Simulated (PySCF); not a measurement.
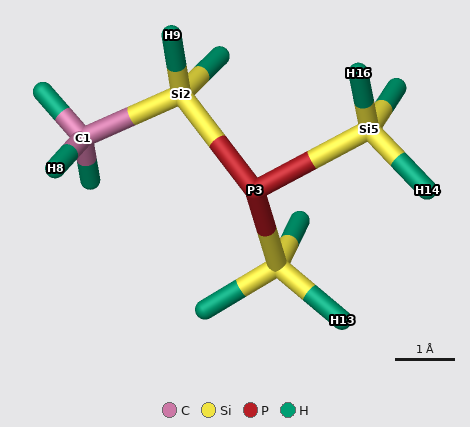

Figure 1. The input geometry (stick view, seen at a tilt; atoms are numbered from 1 in the order of the input). Bond lengths as drawn: C–H 1.09 Å, C–Si 1.90 Å, H–Si 1.46 to 1.47 Å and P–Si 2.22 to 2.23 Å.

## Excited-state calculation, with input and output: CH11PSi3

CH11PSi3, computed with TDDFT PBE0/ANO-RCC-VDZP, vertical, gas phase, core orbitals frozen in the response (PySCF 2.14.0).

Some settings of this run were made unusual or wrong on purpose. The geometry comes from this level: GFN2-xTB.

## Input file
```
{"job": {"kind": "uv", "xc": "PBE0", "basis": "ANO-RCC-VDZP", "nstates": 25, "ntriplets": 2, "tda": false, "scf": {"conv": 1e-15, "max_cycle": 60}}, "charge": 0, "multiplicity": 1}
C     -2.540343    -0.745673     0.398005
Si    -1.289227     0.605127    -0.057938
P      0.554002     0.295793     1.163397
Si     1.337947    -1.618089     0.348504
Si     1.927684     1.792632     0.266316
H     -3.490734    -0.578406    -0.099015
H     -2.180379    -1.730096     0.111006
H     -2.719802    -0.760159     1.469464
H     -1.788300     1.940818     0.282403
H     -1.010487     0.563642    -1.502412
H      1.307520    -1.674240    -1.116539
H      0.494442    -2.684542     0.886219
H      2.715872    -1.759874     0.812303
H      3.251154     1.547788     0.835231
H      2.000180     1.707217    -1.194813
H      1.422872     3.107007     0.653940
```

The first line tells a small driver script what to run in PySCF; the rest is the geometry in Å.

Launched with:
```bash
OMP_NUM_THREADS=1 python <driver script> task.json out
```

## Log
```
final grid: 118008 points
cycle   1  E = -1253.4673732449  dE = -2.262e-02  |g| = 3.174e-01  |ddm| = 4.839e+00
cycle   2  E = -1253.4622942699  dE =  5.079e-03  |g| = 3.396e-01  |ddm| = 6.816e-01
cycle   3  E = -1253.4949479450  dE = -3.265e-02  |g| = 2.876e-02  |ddm| = 4.042e-01
cycle   4  E = -1253.4951940323  dE = -2.461e-04  |g| = 1.245e-02  |ddm| = 5.689e-02
cycle   5  E = -1253.4952553650  dE = -6.133e-05  |g| = 2.446e-03  |ddm| = 2.037e-02
cycle   6  E = -1253.4952576813  dE = -2.316e-06  |g| = 5.024e-04  |ddm| = 4.111e-03
cycle   7  E = -1253.4952577816  dE = -1.003e-07  |g| = 1.433e-04  |ddm| = 8.975e-04
cycle   8  E = -1253.4952577895  dE = -7.880e-09  |g| = 3.378e-05  |ddm| = 2.305e-04
cycle   9  E = -1253.4952577899  dE = -4.388e-10  |g| = 6.414e-06  |ddm| = 5.338e-05
cycle  10  E = -1253.4952577899  dE = -2.024e-11  |g| = 3.276e-06  |ddm| = 1.504e-05
cycle  11  E = -1253.4952577899  dE =  7.958e-12  |g| = 3.494e-07  |ddm| = 5.180e-06
cycle  12  E = -1253.4952577900  dE = -1.319e-11  |g| = 9.825e-08  |ddm| = 9.518e-07
cycle  13  E = -1253.4952577899  dE =  2.501e-12  |g| = 2.469e-08  |ddm| = 1.891e-07
cycle  14  E = -1253.4952577899  dE =  4.547e-12  |g| = 1.071e-08  |ddm| = 2.774e-08
cycle  15  E = -1253.4952577900  dE = -7.049e-12  |g| = 1.369e-08  |ddm| = 1.995e-08
cycle  16  E = -1253.4952577899  dE =  2.956e-12  |g| = 6.614e-09  |ddm| = 2.468e-08
cycle  17  E = -1253.4952577899  dE =  3.411e-12  |g| = 3.837e-09  |ddm| = 4.339e-09
cycle  18  E = -1253.4952577900  dE = -7.503e-12  |g| = 3.057e-09  |ddm| = 3.115e-09
cycle  19  E = -1253.4952577900  dE =  4.547e-13  |g| = 2.197e-09  |ddm| = 1.852e-09
cycle  20  E = -1253.4952577899  dE =  6.594e-12  |g| = 1.667e-09  |ddm| = 1.144e-09
cycle  21  E = -1253.4952577899  dE = -6.821e-13  |g| = 3.317e-09  |ddm| = 3.913e-09
cycle  22  E = -1253.4952577899  dE =  4.320e-12  |g| = 2.096e-09  |ddm| = 5.532e-09
cycle  23  E = -1253.4952577900  dE = -9.777e-12  |g| = 2.408e-09  |ddm| = 1.773e-09
cycle  24  E = -1253.4952577900  dE = -1.819e-12  |g| = 2.336e-09  |ddm| = 2.605e-09
cycle  25  E = -1253.4952577899  dE =  4.775e-12  |g| = 1.168e-09  |ddm| = 1.906e-09
cycle  26  E = -1253.4952577899  dE =  3.638e-12  |g| = 6.953e-10  |ddm| = 1.029e-09
cycle  27  E = -1253.4952577899  dE =  1.137e-12  |g| = 4.751e-10  |ddm| = 7.964e-10
cycle  28  E = -1253.4952577900  dE = -7.049e-12  |g| = 5.574e-10  |ddm| = 4.525e-10
cycle  29  E = -1253.4952577900  dE = -9.095e-13  |g| = 6.476e-10  |ddm| = 2.578e-10
cycle  30  E = -1253.4952577899  dE =  2.728e-12  |g| = 8.672e-10  |ddm| = 5.860e-10
cycle  31  E = -1253.4952577900  dE = -1.819e-12  |g| = 5.857e-10  |ddm| = 5.372e-10
cycle  32  E = -1253.4952577899  dE =  6.139e-12  |g| = 3.785e-10  |ddm| = 6.046e-10
cycle  33  E = -1253.4952577899  dE = -5.230e-12  |g| = 3.199e-10  |ddm| = 5.909e-10
cycle  34  E = -1253.4952577899  dE =  5.457e-12  |g| = 3.600e-10  |ddm| = 2.445e-10
cycle  35  E = -1253.4952577899  dE = -4.547e-13  |g| = 3.386e-10  |ddm| = 1.357e-10
cycle  36  E = -1253.4952577899  dE = -3.183e-12  |g| = 2.661e-10  |ddm| = 1.297e-10
cycle  37  E = -1253.4952577899  dE =  0.000e+00  |g| = 1.755e-10  |ddm| = 1.614e-10
converged SCF energy = -1253.4952577899

Static polarisability (au): isotropic 117.174, principal 96.304 121.945 133.273

Singlet excitations
state   eV       nm        f      main configurations
  1   5.5885    221.9   0.00852   H->L 0.90
  2   5.8267    212.8   0.00319   H->L+2 0.93
  3   5.8887    210.5   0.02948   H->L+1 0.91
  4   6.3063    196.6   0.05683   H->L+3 0.82
  5   6.3773    194.4   0.05191   H->L+4 0.80
  6   6.5954    188.0   0.01097   H->L+5 0.82, H->L+4 0.08
  7   7.0911    174.8   0.00670   H->L+6 0.89
  8   7.1589    173.2   0.03925   H-1->L 0.81
  9   7.2448    171.1   0.03511   H-2->L 0.79, H-1->L+2 0.13
 10   7.3710    168.2   0.02987   H-1->L+1 0.91
 11   7.4468    166.5   0.01346   H-1->L+2 0.44, H->L+7 0.16, H-2->L+1 0.15
 12   7.4835    165.7   0.07453   H->L+7 0.59, H-1->L+4 0.18, H-1->L+2 0.12
 13   7.5296    164.7   0.01410   H-1->L+3 0.54, H-1->L+4 0.16, H-2->L+2 0.13
 14   7.5893    163.4   0.08016   H-2->L+1 0.56, H->L+8 0.25
 15   7.6322    162.4   0.00669   H->L+8 0.52, H-1->L+4 0.13, H-2->L+1 0.11
 16   7.6912    161.2   0.03617   H-2->L+4 0.53, H-2->L+2 0.20
 17   7.7864    159.2   0.04755   H-1->L+3 0.20, H-1->L+4 0.18, H-2->L+3 0.16
 18   7.8909    157.1   0.13107   H->L+9 0.24, H-2->L+4 0.18, H-1->L+4 0.10
 19   7.9643    155.7   0.13787   H->L+9 0.52, H-2->L+2 0.10, H-2->L+3 0.08
 20   8.0683    153.7   0.08171   H-2->L+3 0.35, H-1->L+4 0.14, H->L+9 0.13
 21   8.1485    152.2   0.08557   H->L+10 0.27, H-3->L 0.27, H-2->L+5 0.13
 22   8.1875    151.4   0.35394   H-1->L+5 0.49, H-2->L+5 0.27
 23   8.2064    151.1   0.12340   H-2->L+5 0.36, H->L+10 0.32
 24   8.2183    150.9   0.03904   H-3->L 0.43, H-4->L 0.18, H->L+10 0.15
 25   8.3519    148.5   0.02340   H-4->L 0.63, H-3->L 0.09

Triplet excitations (Tamm-Dancoff, eV): 5.2219 5.3595
```

## What the run reported

```tsv
quantity	value
outcome	converged
total energy	−1253.495258 hartree
HOMO	−6.95 eV
LUMO	−0.14 eV
dipole moment	0.92 D
mean polarisability	117.17 a.u.
lowest singlet excitation	5.59 eV
hardware	1 CPU thread, shared host
wall time	2 min
peak memory	0.67 GiB
```

Some settings of this run were drawn to be unusual or wrong. It converged; results that depend on the unusual settings are not reference values.

Hardware: one thread of Arm Neoverse N1. The machine was shared with other jobs.
